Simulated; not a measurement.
# Breaking a chain at one bond: linear C chain

Runs of a linear C chain, by PBE; each point is a run of its own. Both spins are treated alike. The vertical scale is logarithmic.

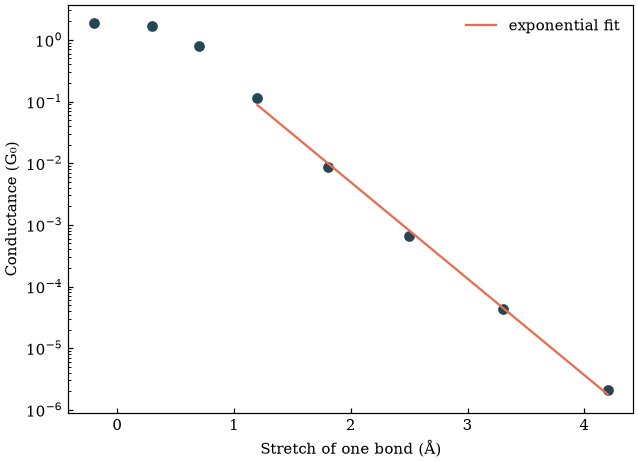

With the bond near its usual length the chain conducts 1.87 G₀; stretched by 4.2 Å it has 2.1 × 10⁻⁶ G₀ left. Beyond 0.9 Å of stretch the conductance falls by a factor e for every 0.28 Å, which is a decay of β = 3.60 per Å.

| Stretch of one bond (Å) | Conductance (G₀) |
| --- | --- |
| −0.2 | 1.87 |
| 0.3 | 1.70 |
| 0.7 | 0.794 |
| 1.2 | 0.113 |
| 1.8 | 0.00861 |
| 2.5 | 0.000663 |
| 3.3 | 4.29 × 10⁻⁵ |
| 4.2 | 2.08 × 10⁻⁶ |

Unless a measurement is named, the values are calculated.

Wall times in the study that this comes from, which may hold more runs than are used here (SCF, transmission and DOS, PBE, C, 16 atoms, cutoff 420 eV), all on 4 threads of Intel Xeon Platinum 8488C (Sapphire Rapids), shared host:

| k-mesh | runs | wall time |
| --- | --- | --- |
| 1×1×6 | 7 | 11 to 16 s each |
| 1×1×5 | 1 | 15 s |
